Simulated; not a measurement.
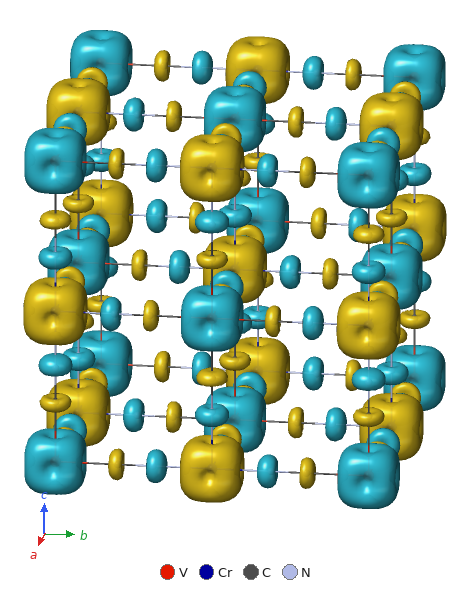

Figure 1: VCrC6N6. Isosurfaces of the spin density at +0.05 (yellow) and −0.05 e/Å³ (cyan), seen at an oblique angle. Sticks mark near contacts.

Space group Fm-3m; a structure generated by program, which may or may not match a known phase; spin-polarised.

The calculation used an electronic-structure code, DFT PBE, scalar-relativistic, plane waves, PAW.

The density is the valence pseudo-density of a PAW calculation; it isn't the true density close to the nuclei.

**Which atoms carry the moments, and with what signs?**

The largest spin moments sit on V: −1.1 μB (×4); Cr: +2.0 μB (×4) in one cell of 56 atoms: ferrimagnetic (opposed moments on unlike sites) in this solution. The cell of the calculation (14 atoms) carries 1.0 μB of net spin moment.

Time and hardware: the PBE cell relaxation behind this took 2.6 min of wall time on one thread of Intel Xeon Platinum 8488C (Sapphire Rapids). Shared host; development build.
